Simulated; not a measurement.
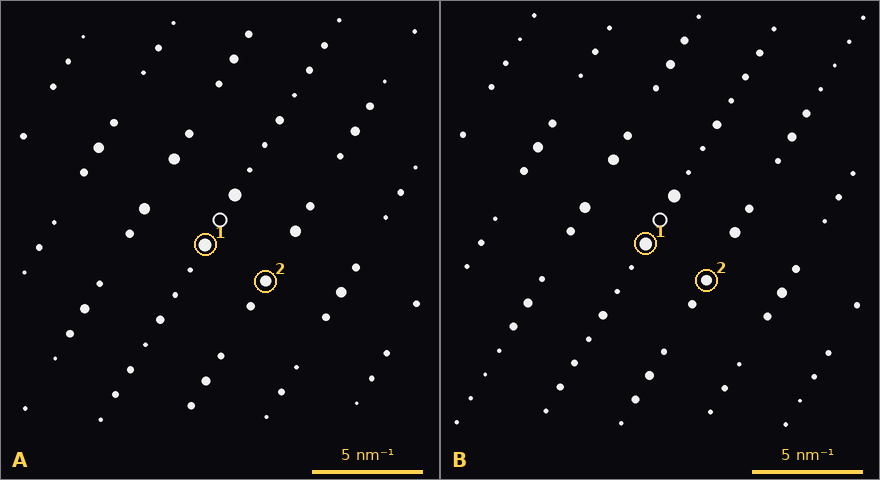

Kinematic electron diffraction patterns (120 kV, B = 0.5 Å², same scale) along [110] of the run's own cell, for the start and the end of one relaxation of KNi with DFT PBE, scalar-relativistic, plane waves, PAW. k mesh 12×10×6. The start is a generated model structure, and the relaxation ends in the nearest stationary point of its symmetry, not necessarily the ground state. Spot 1 is 0 0 -1 and spot 2 is -1 1 -1 in both.

Start structure:

```
CELL_PARAMETERS angstrom
4.16290 0.00000 0.00000
0.00000 4.67450 0.00000
0.00000 0.00000 7.54069
ATOMIC_POSITIONS crystal
K 0.75000 0.00000 0.76458
K 0.25000 0.00000 0.23542
Ni 0.75000 0.50000 0.05315
Ni 0.25000 0.50000 0.94685
```

Which pattern belongs to the start structure, and which to the relaxed one?

Answer. A is the start: its cell gives d(1) = 7.541 Å, d(2) = 2.874 Å and an angle of 67.6°. B is the relaxed structure, with d(1) = 7.890 Å (+4.6 %), d(2) = 2.877 Å (+0.1 %) and 68.6°.

Summarise the relaxation behind the change.

Answer. The volume changed by +3.5 % to 37.95 Å³ an atom; with the mean shift removed, the atoms moved by up to 0.05 Å relative to the cell; the space group stayed Pmma (No. 51); the free energy fell by 1.4 meV an atom. Relaxed cell: a = 4.124 Å, b = 4.665 Å, c = 7.890 Å, α = 90.00°, β = 90.00°, γ = 90.00°.

The PBE cell relaxation behind this (4 atoms in its input) took 14 min of wall time on one thread of Arm Neoverse V2, with a peak memory of 1.2 GiB. Command: `dft run input.yaml --threads 1 --pin off --max-ram 2560MiB --backend cpu --events-out ev --progress --plain --runs-dir out`. The host was shared with other jobs. The program was a development build.
